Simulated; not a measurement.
# Simulated STM of Ir(110)-(3x1)-Au, longbridge site, part 2 of 3

What would an STM show on Ir(110)-(3x1)-Au, longbridge site at several biases?

Plane-wave DFT, PBE-D3(BJ), built-in PAW (the session's first sound run).

So far, work function, upper face (eV): step 2 (relaxing the slab) 4.88.

## Step 3: Band densities for the images

This step: plane-wave DFT, PBE-D3(BJ), built-in PAW; Tersoff-Hamann images.

In the Tersoff-Hamann model the current follows the density of the states between the Fermi level and the bias, at the tip's place. That density is a faint tail, so the mesh is dense, empty bands are added and converged tightly, and narrow windows give the spectrum.

File input.yaml:

```yaml
crystal:
  lattice:
    - [3.84, 0.0, 0.0]
    - [0.0, 8.1458701193, 0.0]
    - [0.0, 0.0, 24.5026360633]
  atoms:
    - { symbol: Ir, position: [0.0, 0.0, 0.3469014508] }
    - { symbol: Ir, position: [0.0, 0.33333333, 0.3469014508] }
    - { symbol: Ir, position: [0.0, 0.66666667, 0.3469014508] }
    - { symbol: Ir, position: [0.5, 0.16666667, 0.4023095717] }
    - { symbol: Ir, position: [0.5, 0.5, 0.4023095717] }
    - { symbol: Ir, position: [0.5, 0.83333333, 0.4023095717] }
    - { symbol: Ir, position: [0.0, 0.0, 0.455235158] }
    - { symbol: Ir, position: [0.0, 0.333363764, 0.455023848] }
    - { symbol: Ir, position: [0.0, 0.666636236, 0.455023848] }
    - { symbol: Ir, position: [0.5, 0.1670539491, 0.5144853071] }
    - { symbol: Ir, position: [0.5, 0.5, 0.516812578] }
    - { symbol: Ir, position: [0.5, 0.8329460509, 0.5144853071] }
    - { symbol: Ir, position: [0.0, 0.0, 0.564759536] }
    - { symbol: Ir, position: [0.0, 0.3338942271, 0.562659131] }
    - { symbol: Ir, position: [0.0, 0.6661057729, 0.562659131] }
    - { symbol: Au, position: [0.5, 0.0, 0.6377849178] }
kpoints:
  mp_grid: { grid: [16, 8, 1] }
hamiltonian:
  xc: pbe
  dispersion: d3bj
scf:
  occupations: { method: fermi_dirac, width: 0.05 }
  convergence: { dr2_threshold: 1.0e-09 }
  n_extra_bands: 31
efield:
  axis: 3
  dipole_correction: true
  ramp_position: 0.97
  ramp_width: 0.06
output:
  band_densities:
    - { e_range: [-0.1, 0] }
    - { e_range: [-0.5, 0] }
    - { e_range: [-1.0, 0] }
    - { e_range: [0, 0.1] }
    - { e_range: [0, 0.5] }
    - { e_range: [0, 1.0] }
    - { e_range: [-2.0, -1.8] }
    - { e_range: [-1.8, -1.6] }
    - { e_range: [-1.6, -1.4] }
    - { e_range: [-1.4, -1.2] }
    - { e_range: [-1.2, -1.0] }
    - { e_range: [-1.0, -0.8] }
    - { e_range: [-0.8, -0.6] }
    - { e_range: [-0.6, -0.4] }
    - { e_range: [-0.4, -0.2] }
    - { e_range: [-0.2, 0.0] }
    - { e_range: [0.0, 0.2] }
    - { e_range: [0.2, 0.4] }
    - { e_range: [0.4, 0.6] }
    - { e_range: [0.6, 0.8] }
    - { e_range: [0.8, 1.0] }
    - { e_range: [1.0, 1.2] }
    - { e_range: [1.2, 1.4] }
    - { e_range: [1.4, 1.6] }
    - { e_range: [1.6, 1.8] }
    - { e_range: [1.8, 2.0] }
  band_residual_tolerance: 0.0001
  dos: { projected: true, e_range: [-5, 4] }
  write_potential: true
  write_density: true
  volumetric_format: npy
```

On the command line:

```
dft run input.yaml --threads 4 --pin off --max-ram 6144MiB --backend cpu --events-out ev --progress --plain --runs-dir out
```

Numbers of over 12 decimals in the logs are rounded to 6 here.

The log of the run:

```text
[...]
Crystal: 16 atoms, lattice volume = 766.446 Å³
Basis set: ecut = 420 eV, 15023 PW (Γ)
Bands: 168, of which v1, the nominal top of the filled ones, is band 137 counted from 1 (136 counted from 0)
Symmetry: 4 space group operations
[...]
k-points: 45 of 128
[...]
SCF iter   1: F=—  HF=-192175.388010 eV  |F-HF|=—  |Δ(HF+E_count)|=         —  Δρ=7.27e-3  dr2=2.54e0  ethr=1.77e-3  p=0.021 e·Å  D=4.90e-3 V/Å  ΔV_dip=-0.12 eV  dr2_dipole=6.76e-1  V_vac-E_F(+/−)=4.60/4.72 eV  ⟨swp⟩=7.7  Hψ=31614  notcnv=0  defer=308
[...]
SCF iter  13: F=-192175.342696 eV  HF=-192175.342696 eV  |F-HF|=4.66e-10  |Δ(HF+E_count)|=  6.40e-10  Δρ=3.31e-8  dr2=1.49e-11  ethr=1.00e-12  p=0.017 e·Å  D=4.07e-3 V/Å  ΔV_dip=-0.10 eV  dr2_dipole=1.93e-14  V_vac-E_F(+/−)=4.89/4.99 eV  ⟨swp⟩=3.0  Hψ=17240  notcnv=0
SCF 1 converged in 13 iterations: F = -192175.342696 eV  dr2 = 1.49e-11
[...]
NSCF: frozen V_eff on 33 k-points
efield: sawtooth ramp at fractional position 0.9700 (kept from the solve that this one continues, or follows in the run), width 0.0600; the density the first Hamiltonian is built on has a dipole p = 0.017 e·Å; the dipole correction subtracts the counter field D = 4.07e-3 V/Å, which shifts the + side's vacuum level by -0.10 eV against the − side's; the planar-averaged density in the ramp window peaks in size at 3.6e-6 e/Å³
WARN: The input density's exchange-correlation potential varies sharply where the density is thin. Do not read a vacuum level from v_tot or v_xc, or from such a field of the output density. On a cell that repeats whose density bears no net charge and no dipole along the vacuum's axis use v_es (v_loc + v_h of the components); under efield.dipole_correction with no amplitude use v_es + v_field, which holds any external [...]
SCF converged after 13 iterations
an eigenvalue changed by more than its tolerance at an iteration that met the thresholds in force, so the SCF went on 2 times: the last check was not made
the last check of whether an eigenvalue changes by more than its tolerance under the output density was not made (no_room)
Free energy (F): -192175.342696 eV
[...]
Internal energy: -192175.150822 eV  (E = F + TS)
E sigma→0 (E₀):  -192175.246759 eV
Entropy (-TS):   -0.191873 eV (-11.992 meV/atom)
Fermi energy:    4.092399 eV
Dipole field:    D = 0.004068 V/Å  (p = 0.017230 e·Å, saw-weighted, corrected)
Work function:   Φ+ = 4.8904 eV   Φ− = 4.9901 eV
[...]
--- Band table (eV; the first three rows and the last of 45) ---
  k-point 0: bands = [... 133 lower, 3.8420, 3.8487, 4.1284, 4.1820, 4.3940, 4.4187, 4.4319, 4.4946, ... 27 higher]
  k-point 1: bands = [... 133 lower, 3.9507, 4.0295, 4.0296, 4.1068, 4.1878, 4.2554, 4.3936, 4.4568, ... 27 higher]
  k-point 2: bands = [... 133 lower, 3.8889, 3.9894, 4.0368, 4.0828, 4.1555, 4.3412, 4.3675, 4.4987, ... 27 higher]
  k-point 44: bands = [... 133 lower, 3.5844, 3.6655, 3.9895, 4.1023, 4.1227, 4.2941, 4.3007, 4.4917, ... 27 higher]
--- Band densities, each state counted as filled ---
  window                                       electrons  max residual (eV)  cut levels
  e_range: [-0.1, 0]                            2.828125             3.1e-6           0
  e_range: [-0.5, 0]                           10.640625             3.1e-6           0
  e_range: [-1, 0]                             19.828125             3.1e-6           0
  e_range: [0, 0.1]                             2.000000             7.0e-6           0
  e_range: [0, 0.5]                            10.125000             1.4e-5           0
  e_range: [0, 1]                              20.968750             3.8e-5           0
  e_range: [-2, -1.8]                           4.937500             1.1e-6           0
  e_range: [-1.8, -1.6]                         4.015625             1.4e-6           0
  e_range: [-1.6, -1.4]                         3.859375             1.1e-6           0
  e_range: [-1.4, -1.2]                         4.234375             1.2e-6           0
  e_range: [-1.2, -1]                           4.218750             1.2e-6           0
  e_range: [-1, -0.8]                           3.812500             1.4e-6           0
  e_range: [-0.8, -0.6]                         3.437500             1.4e-6           0
  e_range: [-0.6, -0.4]                         3.625000             2.0e-6           0
  e_range: [-0.4, -0.2]                         3.734375             1.6e-6           0
  e_range: [-0.2, 0]                            5.218750             3.1e-6           0
  e_range: [0, 0.2]                             3.750000             1.0e-5           0
  e_range: [0.2, 0.4]                           4.062500             1.2e-5           0
  e_range: [0.4, 0.6]                           4.359375             3.8e-5           0
  e_range: [0.6, 0.8]                           4.500000             2.6e-5           0
  e_range: [0.8, 1]                             4.296875             1.1e-5           0
  e_range: [1, 1.2]                             3.265625             1.4e-5           0
  e_range: [1.2, 1.4]                           2.171875             2.3e-5           0
  e_range: [1.4, 1.6]                           1.515625             9.9e-6           0
  e_range: [1.6, 1.8]                           1.234375             1.3e-5           0
  e_range: [1.8, 2]                             0.968750             6.5e-6           0
```

It took 5.3 min on 4 threads of Intel Xeon Platinum 8488C (Sapphire Rapids), shared host; peak memory 5.1 GiB; 21 min of CPU time.

In the SCF lines HF is the Harris–Foulkes energy and dr2 the Hartree energy of the density residual, in eV; the loop may stop once dr2 is under the threshold and the program's other checks hold. Hψ counts applications of the Hamiltonian.

Numbers from this step:

```yaml
energy_at_zero_smearing: -192175.2468 eV
work_function_upper_face: 4.890 eV
work_function_lower_face: 4.990 eV
dipole_along_the_normal: 0.01723 e·Å
decay_constant_at_minus_0p1_v: 1.195 Å⁻¹
decay_constant_at_minus_0p5_v: 1.210 Å⁻¹
decay_constant_at_minus_1_v: 1.229 Å⁻¹
decay_constant_at_plus_0p1_v: 1.251 Å⁻¹
decay_constant_at_plus_0p5_v: 1.199 Å⁻¹
decay_constant_at_plus_1_v: 1.160 Å⁻¹
step_between_the_vacuum_levels: -0.09968 eV
```

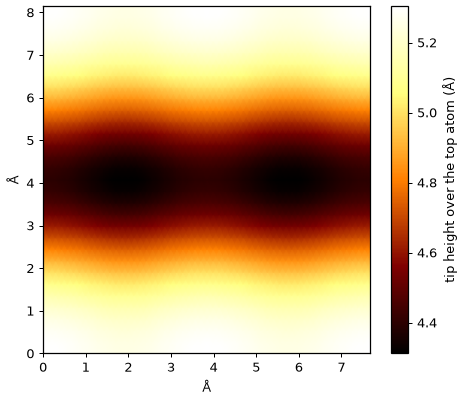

Tip height over the top atom over a1 and a2. Constant current at the density 3.819e-08 e/Å^3, sample bias +0.1 V. The cell is repeated, with its origin at the lower left corner.

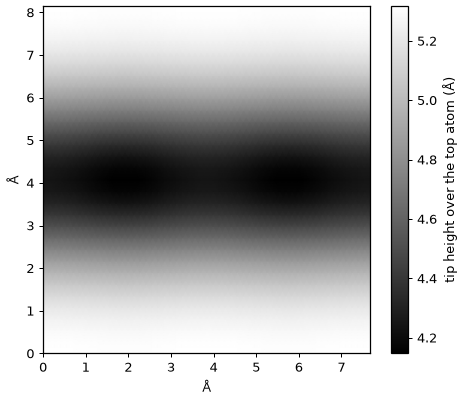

Tip height over the top atom over a1 and a2. Constant current at the density 2.654e-07 e/Å^3, sample bias +0.5 V. The cell is repeated, with its origin at the lower left corner.

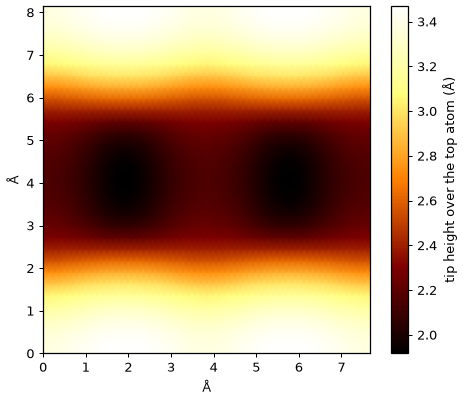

Tip height over the top atom over a1 and a2. Constant current at the density 7.765e-05 e/Å^3, sample bias +1 V. The cell is repeated, with its origin at the lower left corner.

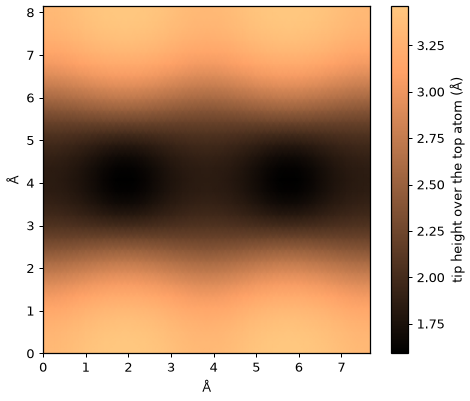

Tip height over the top atom over a1 and a2. Constant current at the density 7.507e-05 e/Å^3, sample bias -1 V. The cell is repeated, with its origin at the lower left corner.

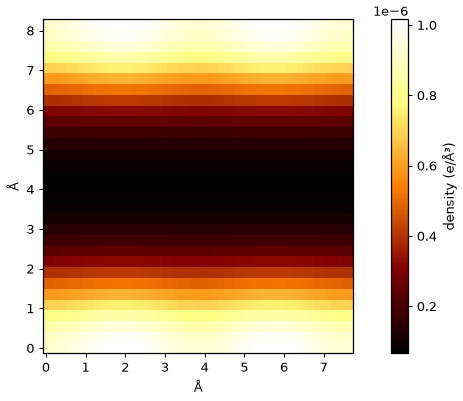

Density over a1 and a2. Constant height 5 Å over the top atom, sample bias -0.5 V. The cell is repeated, with its origin at the lower left corner.

Local density of states 4 A over the top atom against energy, zero at the Fermi level; values in e/(Å³ eV):

```tsv
energy (eV)	mean over the cell	over Au (atom 16)	over Ir (atom 13)
-1.90	3.3e-6	1.1e-5	6.1e-6
-1.70	4.0e-6	1.4e-5	6.7e-6
-1.50	7.6e-6	2.4e-5	1.5e-5
-1.30	2.4e-6	7.0e-6	4.1e-6
-1.10	2.2e-6	6.3e-6	4.6e-6
-0.90	2.8e-6	8.0e-6	5.6e-6
-0.70	3.0e-6	8.4e-6	5.9e-6
-0.50	5.8e-6	1.6e-5	1.2e-5
-0.30	1.3e-5	3.9e-5	2.9e-5
-0.10	8.1e-6	2.0e-5	1.9e-5
-0.05	7.7e-6	1.7e-5	1.9e-5
0.05	4.7e-6	1.0e-5	1.2e-5
0.10	3.9e-6	8.8e-6	9.3e-6
0.30	9.4e-6	2.4e-5	2.4e-5
0.50	5.8e-6	1.4e-5	1.2e-5
0.70	1.3e-5	3.8e-5	3.2e-5
0.90	6.5e-6	2.0e-5	1.3e-5
1.10	9.0e-6	2.6e-5	1.8e-5
1.30	5.0e-5	1.5e-4	9.6e-5
1.50	7.2e-5	2.0e-4	1.5e-4
1.70	6.5e-5	1.7e-4	1.2e-4
1.90	3.6e-5	1.0e-4	6.0e-5
```

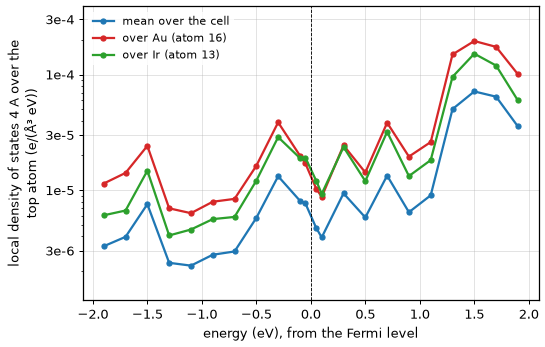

Local density of states 4 A over the top atom, plotted against energy.

States from -1 to 0 eV. Table of planar mean of the window's density by height over the top atom:

```tsv
height over the top atom (Å)	planar mean of the window's density (e/Å³)
1.50	0.00234
1.75	0.00137
2.00	7.8e-4
2.25	4.4e-4
2.50	2.5e-4
2.75	1.4e-4
3.00	7.5e-5
3.25	4.1e-5
3.50	2.2e-5
3.75	1.2e-5
4.00	6.6e-6
4.25	3.5e-6
4.50	1.9e-6
4.75	1.0e-6
5.00	5.5e-7
5.25	3.0e-7
5.50	1.6e-7
5.75	8.6e-8
6.00	4.7e-8
6.25	2.5e-8
6.50	1.4e-8
6.75	7.5e-9
7.00	4.2e-9
```

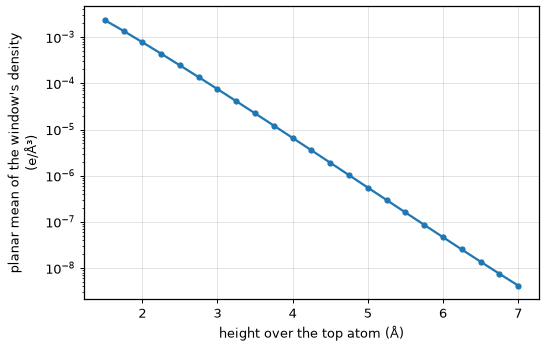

Planar mean of the window's density, plotted against height over the top atom.

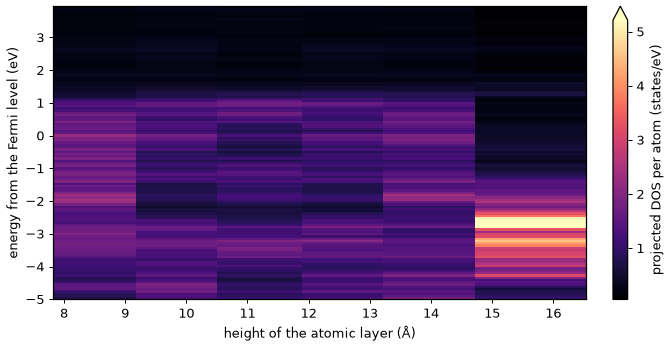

Projected DOS per atom over height of the atomic layer and energy from the Fermi level. Layers: Ir3 Ir3 Ir3 Ir3 Ir3 Au from below.

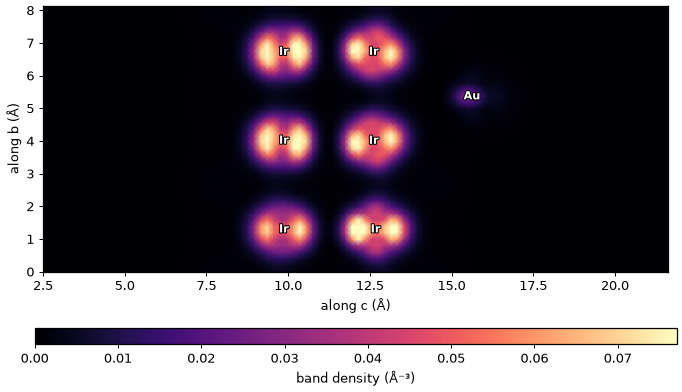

Band density in the cb plane at fractional x = 0.500, with atoms of Ir and Au within 0.2 Å of it. The map starts off the cell's origin, so that atoms lie inside it. The far vacuum is left out of the map.

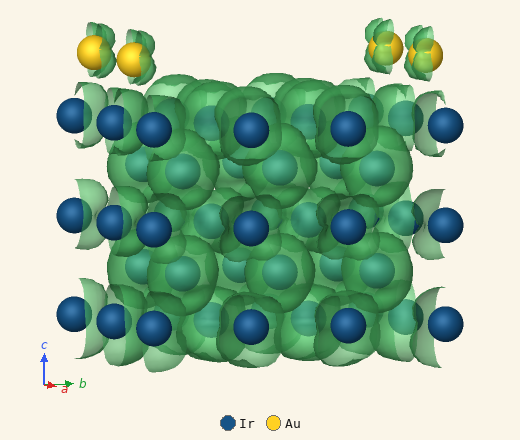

Surface of band density = 0.013 Å⁻³, which holds about 70 % of the integral of its size. 2×1×1 cells are drawn.

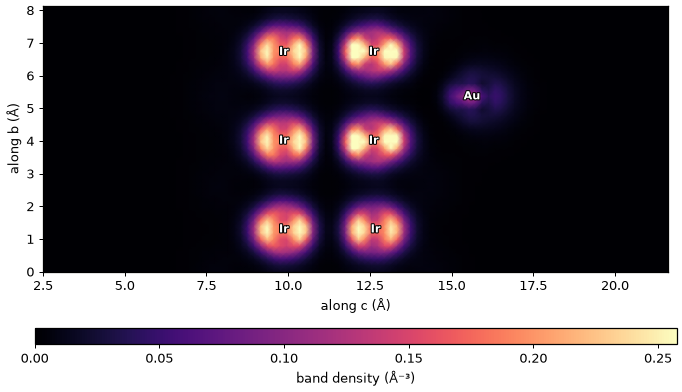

Band density in the cb plane at fractional x = 0.500, with atoms of Ir and Au within 0.2 Å of it. The map starts off the cell's origin, so that atoms lie inside it. The far vacuum is left out of the map.

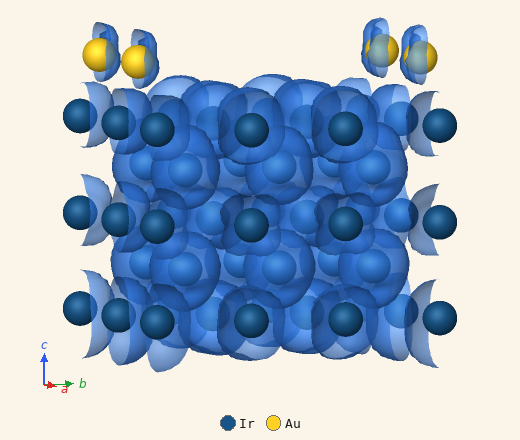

Surface of band density = 0.044 Å⁻³, which holds about 70 % of the integral of its size. 2×1×1 cells are drawn.

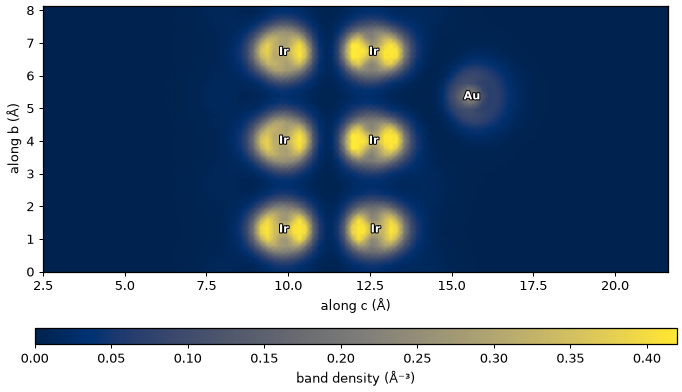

Band density in the cb plane at fractional x = 0.500, with atoms of Ir and Au within 0.2 Å of it. The map starts off the cell's origin, so that atoms lie inside it. The far vacuum is left out of the map.

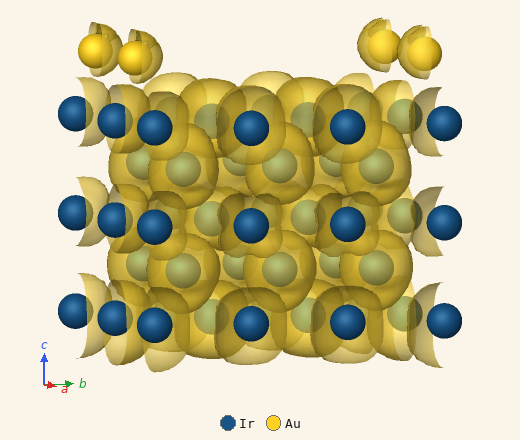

Surface of band density = 0.08 Å⁻³, which holds about 70 % of the integral of its size. 2×1×1 cells are drawn.

By hand: a state at energy E under a flat barrier decays with κ = 0.512 √(barrier in eV) Å⁻¹. For the window at +0.1 V the mean barrier is 4.89 − (+0.05) = 4.84 eV, so κ = 1.13 Å⁻¹ for states at the zone centre; the fit gives 1.25 Å⁻¹. It is larger, as for states with momentum along the surface, which decay faster.

Over the biases and setpoints the corrugation runs from 0.99 to 1.9 Å.

(Part 2 of 3 ends here.)

[Logs are printed without paths, hosts, clocks, repeated set-up lines and the standing remarks that a program may print on its own settings, such as how far it seeks lower states.]

[Hosts, paths, dates, database ids (printed as entryN), source tags and the programs' standing remarks are cut or masked in the printed files.]
